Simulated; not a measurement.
# Where in k electrons pass: Σ3(111) grain boundary in fcc Au with Ti (substitutional)

Electrons pass Σ3(111) grain boundary in fcc Au with Ti (substitutional) along the stacking direction (PBE). Each point is one wave vector in the plane, which is kept on the way through; one spin is counted, at the Fermi level. The mesh has 26 × 26 points. Spin–orbit coupling is left out. The cell repeats in the plane, so there is one such atom to every 14 Å².

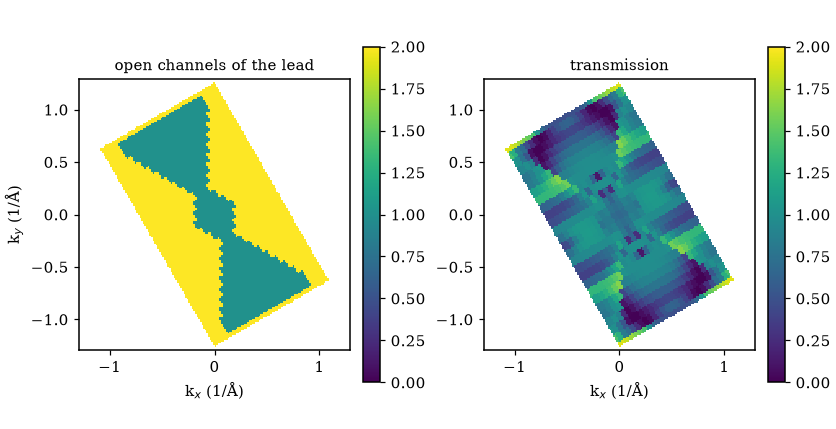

Averaged over the zone the lead offers 1.60 channels a cell and 0.79 passes, 49 %.

Unless a measurement is named, the values are calculated.

The run (SCF and transmission, PBE, TiAu37, 38 atoms, k-mesh 10×10×1, cutoff 420 eV) took 24 min on 4 threads of Arm Neoverse V1, shared host.
